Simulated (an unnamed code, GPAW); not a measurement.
# 1T-TaSeTe monolayer: simulated STM images

What would a tunnelling microscope show on 1T-TaSeTe monolayer?

Calculated with GPAW 26.7.0 and the unnamed code; unnamed-code plane waves; layer without images along its normal, relaxation of atoms and in-plane cell, in the first sound run; inputs show where later runs differ.

### Step 1. Starting point

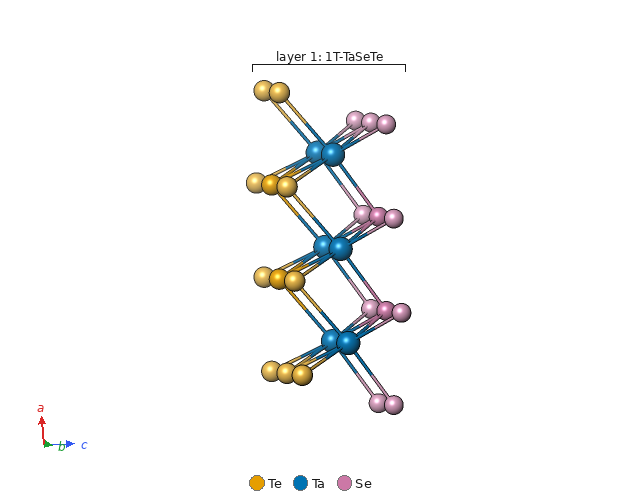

The starting structure, seen from the side, with the c axis across the page (tellurium orange, tantalum blue, selenium pink). 2×1×1 cells are drawn. Some periodic images of atoms are drawn too.

The cell holds 3 atoms: 1 Te, 1 Ta and 1 Se. Its edges and angles: a = 3.828 Å, b = 3.828 Å, c = 21.561 Å, α = 90.0°, β = 90.0°, γ = 120.0°. Vacuum lies along c.

### Step 2. Relaxation

The atoms are relaxed first, since the surface dipole, and with it the work function, follows the positions of the outer layers.

Input file input.yaml:

```yaml
crystal:
  lattice:
    - [3.827645, 0.0, 0.0]
    - [-1.9138225, 3.3148378067, 0.0]
    - [0.0, 0.0, 21.5605983637]
  atoms:
    - { symbol: Te, position: [0.6666666667, 0.3333333333, 0.4174281181] }
    - { symbol: Ta, position: [0.0, 0.0, 0.5066589698], spin: 1.0 }
    - { symbol: Se, position: [0.3333333333, 0.6666666667, 0.5825718819] }
  periodic: [true, true, false]
magnetization:
  spin_polarized: true
kpoints:
  mp_grid: { grid: [9, 9, 1] }
hamiltonian:
  xc: pbe
scf:
  occupations: { method: fermi_dirac, width: 0.05 }
relax:
  f_tol: 0.01
  max_steps: 90
  cell: {}
```

Started as:

```sh
dft run input.yaml --threads 4 --pin off --max-ram 8192MiB --backend cpu --events-out ev --progress --plain --runs-dir out
```

Numbers of over 12 decimals in the logs are rounded to 6 here.

The program printed:

```text
Warning: crystal.periodic: the lattice vector that does not repeat stood 0.000° off the slab's normal, 21.561 Å along it as the deck builds it. The run solves the slab on a vector along the normal, 30.921 Å long, with every atom where it was (on the deck's vector they left 18.00 Å outside them, and the widest stretch free of ions among them is 1.92 Å). A fractional position that the run reports is one of the run's ce [...]
crystal.periodic: the lattice vector that does not repeat stood 0.000° off the slab's normal, 21.561 Å along it as the deck builds it. The run solves the slab on a vector along the normal, 30.921 Å long, with every atom where it was (on the deck's vector they left 18.00 Å outside them, and the widest stretch free of ions among them is 1.92 Å). A fractional position that the run reports is one of the run's cell, which [...]
Engine: dft, x86_64-unknown-linux-gnu
Pseudopotentials: kind: paw
Pseudopotential: Te, paw, valence charge 16, recommended cutoff 420 eV (normal), Te.paw
Pseudopotential: Ta, paw, valence charge 13, recommended cutoff 420 eV (normal), Ta.paw
Pseudopotential: Se, paw, valence charge 16, recommended cutoff 420 eV (normal), Se.paw
Functional definition: PBE
  parameter kappa = 0.804
  parameter beta = 0.066725
  exchange = pbe_x(kappa = kappa, mu = beta*pi^2/3)
  correlation = pbe_c(beta = beta)
Crystal: 3 atoms, lattice volume = 392.329 Å³
Basis set: ecut = 420 eV, 7675 PW (Γ), exchange–correlation on 54×54×432 points (8 copies of the dense FFT grid, shifted against one another)
Bands: 28, of which v1, the nominal top of the filled ones, is band 23 counted from 1 (22 counted from 0)
Symmetry: 6 space group operations
Space group: P3m1 (ITA 156), of the structure as read, at distance tolerance 7.3e-5 Å
Magnetic group: BNS 156.49 (UNI 1279), of the structure as read, at distance tolerance 7.3e-5 Å
k-points: 12 of 81 (time reversal used)
Non-local potential: Te, projectors of the file, l = 0: 2, l = 1: 2, l = 2: 2, l = 3: 2
Non-local potential: Ta, projectors of the file, l = 0: 3, l = 1: 2, l = 2: 2, l = 3: 1
Non-local potential: Se, projectors of the file, l = 0: 2, l = 1: 2, l = 2: 3, l = 3: 1
PAW form: soft (Blöchl's): semilocal exchange-correlation on the pseudo side does not see the compensation charge
PAW one-centre angular grid: Te, 590 points (default); XC on 64 Gauss nodes
PAW one-centre angular grid: Ta, 590 points (default); XC on 64 Gauss nodes
PAW one-centre angular grid: Se, 590 points (default); XC on 64 Gauss nodes
Initial density: superposition of atomic densities (neutral atoms: chi_scale 0, normalization atom)
Starting moments: Σ|m| = 1 μB on 1 of 3 sites
Initial wavefunctions: pseudopotential atomic-orbital guess
Functional: x = pbe(κ = 0.804, μ = 0.219515), c = pbe(β = 0.066725)
SCF iter   1: F=—  HF=-22382.771368 eV  |F-HF|=—  |Δ(HF+E_count)|=         —  Δρ=8.64e-3 (↑8.64e-3 ↓6.94e-3)  dr2=1.43e0  dr2_m=2.39e-2  M=0.593 μB ∫|m|=0.788 μB  β_m=0.30  ethr=3.10e-3  ⟨swp⟩=14.0  Hψ=4335  notcnv=0
Mixer restart at iter 1: flushing history
preconditioner: auto → Resta (q_TF=auto, 1.902 Å⁻¹)  ε∞=2.0  [insulator: Δε(μ)=0.155 eV  Ē_g=7.615 eV  σ=0.050 eV  W_gap=0.60  n_scr=24 (ndim 8)  ℏωp=7.7 eV  f_vac=0.753  D(μ)=1.29/eV (n_scr^D=6)  ε∞_Penn≈2.0  vacuum switching on, ρ_ref=4.2e-3 e/Å³]
spin=Collinear: Resta preconditioning applied to the charge; magnetization (m = ρ↑ − ρ↓) channel mixes plain (no charge-response kernel on spin).
SCF iter   2: F=—  HF=-22382.536955 eV  |F-HF|=—  |Δ(HF+E_count)|=   2.34e-1  Δρ=5.06e-3 (↑5.06e-3 ↓4.40e-3)  dr2=4.19e-1  dr2_m=1.20e-2  M=0.578 μB ∫|m|=0.765 μB  β_m=0.39  ethr=3.10e-3  ⟨swp⟩=3.3  Hψ=1262  notcnv=0  defer=7
preconditioner: auto → LDOS  [metal: Δε(μ)=0.070 eV  Ē_g=7.434 eV  σ=0.050 eV  W_gap=0.33  n_scr=24 (ndim 8)  ℏωp=7.7 eV  f_vac=0.754  D(μ)=1.39/eV (n_scr^D=6)]
spin=Collinear: LDOS preconditioning applied to the charge; magnetization (m = ρ↑ − ρ↓) channel mixes plain (no charge-response kernel on spin).
SCF iter   3: F=—  HF=-22382.478139 eV  |F-HF|=—  |Δ(HF+E_count)|=   5.88e-2  Δρ=3.27e-3 (↑3.27e-3 ↓2.72e-3)  dr2=1.20e-1  dr2_m=5.76e-3  M=0.552 μB ∫|m|=0.730 μB  β_m=0.62  ethr=9.30e-4  ⟨swp⟩=2.5  Hψ=1010  notcnv=0  defer=7
SCF iter   4: F=—  HF=-22382.481565 eV  |F-HF|=—  |Δ(HF+E_count)|=         —  Δρ=1.18e-3 (↑1.18e-3 ↓1.16e-3)  dr2=7.11e-3  dr2_m=3.84e-3  M=0.436 μB ∫|m|=0.556 μB  β_m=0.62  ethr=2.66e-4  ⟨swp⟩=4.0  Hψ=1315  notcnv=0  defer=7
SCF iter   5: F=—  HF=-22382.481293 eV  |F-HF|=—  |Δ(HF+E_count)|=   2.71e-4  Δρ=6.01e-4 (↑6.01e-4 ↓5.94e-4)  dr2=3.22e-4  dr2_m=1.18e-3  M=0.411 μB ∫|m|=0.511 μB  β_m=0.81  ethr=1.58e-5  ⟨swp⟩=3.3  Hψ=1362  notcnv=0  defer=7
SCF iter   6: F=—  HF=-22382.482427 eV  |F-HF|=—  |Δ(HF+E_count)|=   1.13e-3  Δρ=3.24e-4 (↑3.03e-4 ↓3.24e-4)  dr2=3.55e-4  dr2_m=3.33e-4  M=0.373 μB ∫|m|=0.448 μB  β_m=0.90  ethr=7.15e-7  ⟨swp⟩=3.1  Hψ=1503  notcnv=0  defer=7
SCF iter   7: F=—  HF=-22382.482854 eV  |F-HF|=—  |Δ(HF+E_count)|=   4.27e-4  Δρ=1.86e-4 (↑1.86e-4 ↓1.86e-4)  dr2=3.69e-5  dr2_m=1.18e-4  M=0.333 μB ∫|m|=0.391 μB  β_m=0.95  ethr=7.15e-7  ⟨swp⟩=3.0  Hψ=1338  notcnv=0  defer=7
SCF iter   8: F=—  HF=-22382.483129 eV  |F-HF|=—  |Δ(HF+E_count)|=   2.74e-4  Δρ=1.03e-4 (↑1.03e-4 ↓8.28e-5)  dr2=4.44e-5  dr2_m=2.37e-5  M=0.282 μB ∫|m|=0.323 μB  β_m=0.94  ethr=8.21e-8  ⟨swp⟩=4.1  Hψ=1653  notcnv=0  defer=6
SCF iter   9: F=—  HF=-22382.483187 eV  |F-HF|=—  |Δ(HF+E_count)|=   5.84e-5  Δρ=3.73e-5 (↑3.49e-5 ↓3.73e-5)  dr2=8.90e-6  dr2_m=3.49e-6  M=0.235 μB ∫|m|=0.266 μB  β_m=0.96  ethr=8.21e-8  ⟨swp⟩=3.5  Hψ=1605  notcnv=0  defer=5
SCF iter  10: F=—  HF=-22382.483192 eV  |F-HF|=—  |Δ(HF+E_count)|=   4.74e-6  Δρ=1.19e-5 (↑1.19e-5 ↓8.55e-6)  dr2=1.52e-6  dr2_m=1.67e-7  M=0.225 μB ∫|m|=0.256 μB  β_m=0.90  ethr=1.98e-8  ⟨swp⟩=3.1  Hψ=1478  notcnv=0  defer=4
SCF iter  11: F=—  HF=-22382.483192 eV  |F-HF|=—  |Δ(HF+E_count)|=   3.29e-8  Δρ=2.94e-6 (↑2.94e-6 ↓2.46e-6)  dr2=8.86e-8  dr2_m=1.89e-8  M=0.225 μB ∫|m|=0.257 μB  β_m=0.90  ethr=3.38e-9  ⟨swp⟩=3.0  Hψ=1395  notcnv=0  defer=4
SCF iter  12: F=—  HF=-22382.483192 eV  |F-HF|=—  |Δ(HF+E_count)|=   9.19e-8  Δρ=9.78e-7 (↑9.78e-7 ↓7.77e-7)  dr2=1.16e-8  dr2_m=1.14e-9  M=0.226 μB ∫|m|=0.257 μB  β_m=0.80  ethr=1.97e-10  ⟨swp⟩=3.1  Hψ=1446  notcnv=0  defer=4
SCF iter  13: F=—  HF=-22382.483192 eV  |F-HF|=—  |Δ(HF+E_count)|=  8.04e-10  Δρ=2.64e-7 (↑2.56e-7 ↓2.64e-7)  dr2=9.20e-10  dr2_m=1.30e-10  M=0.226 μB ∫|m|=0.257 μB  β_m=0.76  ethr=2.58e-11  ⟨swp⟩=3.0  Hψ=1428  notcnv=0  defer=4
[...]
SCF iter   9: F=-22382.884327 eV  HF=-22382.884327 eV  |F-HF|=8.41e-9  |Δ(HF+E_count)|=   1.86e-7  Δρ=9.25e-7 (↑9.25e-7 ↓7.94e-7)  dr2=1.38e-8  dr2_m=9.60e-11  M=-0.000 μB ∫|m|=0.000 μB  ethr=2.89e-10  ⟨swp⟩=3.2  Hψ=2627  notcnv=0
WARN: the starting moments were not kept: the SCF closed with an absolute magnetisation of 1.4e-4 μB, where they sum to 1 μB in size (1 site). That is at most 0.1 of that sum. Measured as dr2_m measures the in/out step, that magnetisation stands 2.6e-9 eV from none, at or under the dr2_threshold of 3.0e-7 eV: it is no larger than a step whose dr2_m would equal this threshold. The system may hold no moment; this SCF s [...]
SCF 3 converged in 9 iterations: F = -22382.884327 eV  dr2 = 1.38e-8
relax step   3: F+E_penalty+E_count = -22382.88432694 eV  Δ(F+E_penalty+E_count) = -1.489e-1 eV  max|allowed force component| = 1.219e-1 eV/Å  Δτ_max = 0.1146 Å  P = -1.464 N/m  Ω = 359.644 Å³  energy of the carried Pulay correction = +1.081e-3 eV  fix = [c, alpha, beta]  reactions: c -0.000 N/m  (9 SCF iters, dr2 threshold 3.00e-7 eV, accepted)
[...]
relax step   4: F+E_penalty+E_count = -22382.90236962 eV  Δ(F+E_penalty+E_count) = -1.804e-2 eV  max|allowed force component| = 8.171e-2 eV/Å  Δτ_max = 0.0483 Å  P = +0.505 N/m  Ω = 341.761 Å³  energy of the carried Pulay correction = +1.713e-3 eV  fix = [c, alpha, beta]  reactions: c +0.000 N/m  (9 SCF iters, dr2 threshold 3.00e-7 eV, accepted)
[...]
relax step   5: F+E_penalty+E_count = -22382.90545834 eV  Δ(F+E_penalty+E_count) = -3.089e-3 eV  max|allowed force component| = 6.059e-3 eV/Å  Δτ_max = 0.0163 Å  P = -0.038 N/m  Ω = 346.836 Å³  energy of the carried Pulay correction = +1.531e-3 eV  fix = [c, alpha, beta]  reactions: c -0.000 N/m  (9 SCF iters, dr2 threshold 3.00e-7 eV, accepted)
Basis set: ecut = 420 eV, 6691 PW (Γ), exchange–correlation on 50×50×432 points (8 copies of the dense FFT grid, shifted against one another)
Initial wavefunctions: pseudopotential atomic-orbital guess (no wavefunctions were taken with the density)
iter 1 solved again at ethr=6.78e-7 eV; its pass at ethr=3.10e-3 eV (dr2=3.05e-4 eV) is discarded
SCF iter   1: F=—  HF=-22382.904187 eV  |F-HF|=—  |Δ(HF+E_count)|=         —  Δρ=2.40e-5 (↑2.40e-5 ↓2.40e-5)  dr2=9.92e-7  dr2_m=3.10e-11  M=-0.000 μB ∫|m|=0.000 μB  β_m=0.65  ethr=6.78e-7  ⟨swp⟩=6.8  Hψ=7073  notcnv=0
preconditioner: auto → LDOS  [metal: Δε(μ)=0.072 eV  Ē_g=8.021 eV  σ=0.050 eV  W_gap=0.32  n_scr=14 (ndim 8)  ℏωp=8.2 eV  f_vac=0.761  D(μ)=2.84/eV (n_scr^D=10)]
spin=Collinear: LDOS preconditioning applied to the charge; magnetization (m = ρ↑ − ρ↓) channel mixes plain (no charge-response kernel on spin).
SCF iter   2: F=—  HF=-22382.904271 eV  |F-HF|=—  |Δ(HF+E_count)|=   8.47e-5  Δρ=8.49e-6 (↑8.48e-6 ↓8.49e-6)  dr2=2.18e-7  dr2_m=2.05e-11  M=-0.000 μB ∫|m|=0.000 μB  β_m=0.51  ethr=2.20e-9  ⟨swp⟩=4.4  Hψ=1812  notcnv=0
SCF iter   3: F=—  HF=-22382.904272 eV  |F-HF|=—  |Δ(HF+E_count)|=   2.27e-7  Δρ=3.48e-6 (↑3.48e-6 ↓3.48e-6)  dr2=2.21e-8  dr2_m=1.38e-11  M=-0.000 μB ∫|m|=0.000 μB  β_m=0.59  ethr=4.83e-10  ⟨swp⟩=2.7  Hψ=1258  notcnv=0
SCF iter   4: F=—  HF=-22382.904272 eV  |F-HF|=—  |Δ(HF+E_count)|=   7.34e-8  Δρ=4.77e-7 (↑4.75e-7 ↓4.77e-7)  dr2=1.27e-9  dr2_m=8.63e-12  M=-0.000 μB ∫|m|=0.000 μB  β_m=0.66  ethr=4.92e-11  ⟨swp⟩=3.3  Hψ=1427  notcnv=0
SCF iter   5: F=—  HF=-22382.904272 eV  |F-HF|=—  |Δ(HF+E_count)|=   3.56e-9  Δρ=1.11e-7 (↑1.04e-7 ↓1.11e-7)  dr2=9.05e-11  dr2_m=5.28e-12  M=-0.000 μB ∫|m|=0.000 μB  β_m=0.67  ethr=2.82e-12  ⟨swp⟩=3.1  Hψ=1422  notcnv=0
SCF iter   6: F=—  HF=-22382.904272 eV  |F-HF|=—  |Δ(HF+E_count)|=  9.79e-10  Δρ=4.03e-8 (↑3.51e-8 ↓4.03e-8)  dr2=1.09e-11  dr2_m=3.19e-12  M=-0.000 μB ∫|m|=0.000 μB  β_m=0.70  ethr=1.00e-12  ⟨swp⟩=2.3  Hψ=982  notcnv=0
SCF iter   7: F=-22382.904272 eV  HF=-22382.904272 eV  |F-HF|=1.09e-11  |Δ(HF+E_count)|=  1.56e-10  Δρ=1.95e-8 (↑1.44e-8 ↓1.95e-8)  dr2=1.28e-12  dr2_m=7.90e-13  M=-0.000 μB ∫|m|=0.000 μB  ethr=1.00e-12  ⟨swp⟩=8.8  Hψ=4030  notcnv=0
the starting moments were not kept: the SCF closed with an absolute magnetisation of 1.0e-5 μB, where they sum to 1 μB in size (1 site). That is at most 0.1 of that sum. Measured as dr2_m measures the in/out step, that magnetisation stands 1.5e-11 eV from none, at or under the dr2_threshold of 1.6e-11 eV: it is no larger than a step whose dr2_m would equal this threshold.
SCF 6 converged in 7 iterations: F = -22382.904272 eV  dr2 = 1.28e-12
relax step   6: F+E_penalty+E_count = -22382.90427180 eV  Δ(F+E_penalty+E_count) = +1.187e-3 eV  max|allowed force component| = 5.706e-3 eV/Å  Δτ_max = 0.0000 Å  P = -0.047 N/m  Ω = 346.836 Å³  fix = [c, alpha, beta]  reactions: c -0.000 N/m  stress off target by 4.71e-2 N/m on what of the cell is left free  SCF on the basis re-selected at this cell (its energy is not comparable with the rows above)  (7 SCF iters)
basis re-selected at this cell: Δ(F+E_penalty+E_count) = +1.187e-3 eV, ΔP = -0.009 N/m vs the last step (what re-selecting the basis moved, of the pressure what is left beyond the Pulay correction that the steps carried, after the strain that the cell walked since its last selection, with what the two solves' SCF thresholds leave and, on support functions, any second-order correction that the steps lacked; it is no measure of the basis error at this ecutwfc). The dense FFT grid was sized anew with the basis: this SCF ran on 25×25×216 points, the steps before it on 27×27×216, so part of this shift can come from that change (see relax.cell in the input reference). [rest of the remark cut]
SCF converged after 7 iterations
Magnetization: -0.0000 μB (22.5000 up, 22.5000 down)
Absolute magnetization: 0.0000 μB (∫|ρ↑−ρ↓|, with the PAW one-centre terms)
Spin contamination: 0.0000 ħ² per cell (⟨S²⟩ above its minimum at these occupations)
Per-site moments (μB) at R_I (Å): [(1.7267485415874515e-7, 1.160972), (-5.493553899130201e-6, 1.076289), (-2.2392364448264315e-7, 1.076289)]
Free energy (F): -22382.904272 eV
Harris-Foulkes:  -22382.904272 eV  (|F-HF|=1.09e-11)
Internal energy: -22382.881845 eV  (E = F + TS)
E sigma→0 (E₀):  -22382.893059 eV
Entropy (-TS):   -0.022426 eV (-7.475 meV/atom)
Fermi energy:    -4.475729 eV
--- Per-component energies (eV) ---
  E_band       = -1486.895816
  E_kinetic    = 664.220353
  E_local      = -101362.449029  (includes V_loc(G=0)·N_el)
  E_nonlocal   = -891.771547
  E_hartree    = 50391.726185
  E_xc         = -446.726991
  E_vxc        = -406.042773  (∫ρ·V_xc dr)
  E_paw        = -14970.376600  (= ΣΔE_a)
  E_vpaw       = -274.304578  (= ΣTr[D̂ρ^β])
  E_aug_tail   = -0.000618  (compensation charges beyond the density's cutoff)
  E_ewald      = 44232.496401
  E_smearing   = -0.022426  (= −TS)
  E_closure    = 0.000000  (closes the sum)
  Σ components = -22382.904272   (vs F -22382.904272, Δ=0.00e0)
--- Forces (eV/Å), atoms counted from 1 ---
  atom   1  Te    -0.00000000    -0.00000000     0.00563799
  atom   2  Ta     0.00000000     0.00000000    -0.00570565
  atom   3  Se     0.00000000     0.00000000     0.00006782
  max |Σ_I F_I| component: 1.52e-7 eV/Å
--- 2D stress c σ (N/m, compression-positive) ---
       -0.047104       0.000000       0.000000
        0.000000      -0.047104       0.000000
        0.000000       0.000000      -0.000000
  P = ½ c Tr σ = -0.0471 N/m
--- Relaxed structure (5 steps of the walk, 5 accepted, 1 SCFs on fresh bases) ---
  F+E_penalty+E_count = -22382.90427180 eV   max|allowed force component| = 5.706e-3 eV/Å   (the final SCF, on the basis selected at the relaxed cell)
  cell:  # Å, volume = 346.8362 Å³
    - [3.598892, 0.0, 0]
    - [-1.799446, 3.116732, 0]
    - [0, 0, 30.921197]
  atoms:
    - { symbol: Te, position: [0.666667, 0.333333, 0.292243] }
    - { symbol: Ta, position: [3.203101235752051e-19, 0, 0.353638] }
    - { symbol: Se, position: [0.333333, 0.666667, 0.404675] }
```

Wall time 31 s (4 threads of AMD EPYC 9R14 (Zen 4), shared host); peak memory 0.91 GiB; 1.9 min of CPU time.

The steps of the relaxation:

```csv
step,energy less that of the first step (eV),largest force component (eV/Å),volume (Å³)
1,0.0000,1.4967,392.33
2,-0.2522,0.8019,380.63
3,-0.4011,0.1219,359.64
4,-0.4192,0.0817,341.76
5,-0.4223,0.0061,346.84
6*,-0.4211,0.0057,346.84
```

Relaxation steps marked * repeat the geometry before them on a plane-wave basis chosen anew for their cell, so energy and pressure can jump there.

Forces are held to the 6 operations that the run works with; a distortion that breaks them can't arise in this run.

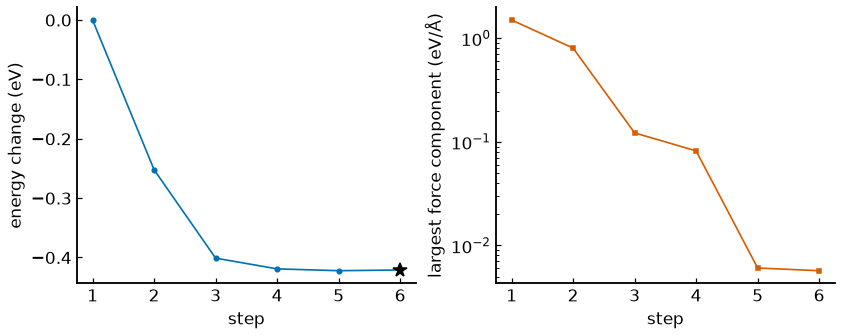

Energy and largest force along the relaxation. Stars mark steps on a basis chosen anew.

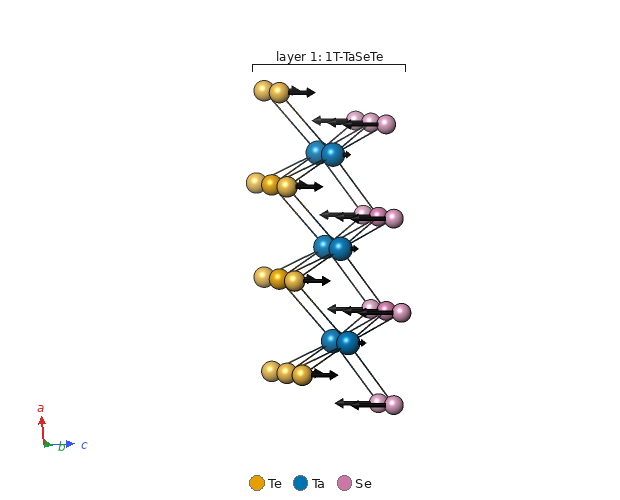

Displacements in the relaxation, exaggerated, measured against the changing cell; the longest in the cell stands for 0.05 Å. 2×1×1 cells are drawn. Some periodic images of atoms are drawn too.

```csv
cell as run,before,after,change
a (Å),3.828,3.599,-6.0 %
b (Å),3.828,3.599,-6.0 %
```

The atoms that moved most (Å, along periodic axes as changes of fractional coordinates times the final cell, across vacuum about the mean position):

```csv
atom,dx,dy,dz,length
Se3,0.000,0.000,-0.048,0.048
Te1,0.000,0.000,0.037,0.037
Ta2,0.000,0.000,0.011,0.011
```

Final coordinates:

```xyz
3
Lattice="3.5989 0.0000 0.0000 -1.7994 3.1167 0.0000 0.0000 0.0000 30.9212" Properties=species:S:1:pos:R:3
Te    1.7994    1.0389    9.0365
Ta    0.0000    0.0000   10.9349
Se    0.0000    2.0778   12.5130
```

This step gave:

| Property | Result |
| --- | --- |
| free energy | -22382.9043 eV |
| smearing term TS | 0.02243 eV |
| symmetry operations | 6 |

The relaxation lowered the energy of the cell by 0.421 eV.

(Part 1 of 4 ends here.)

[Logs are printed without paths, hosts, clocks, repeated set-up lines and the standing remarks that a program may print on its own settings, such as how far it seeks lower states.]

[Hosts, paths, dates, database ids (printed as entryN), source tags and the programs' standing remarks are cut or masked in the printed files.]
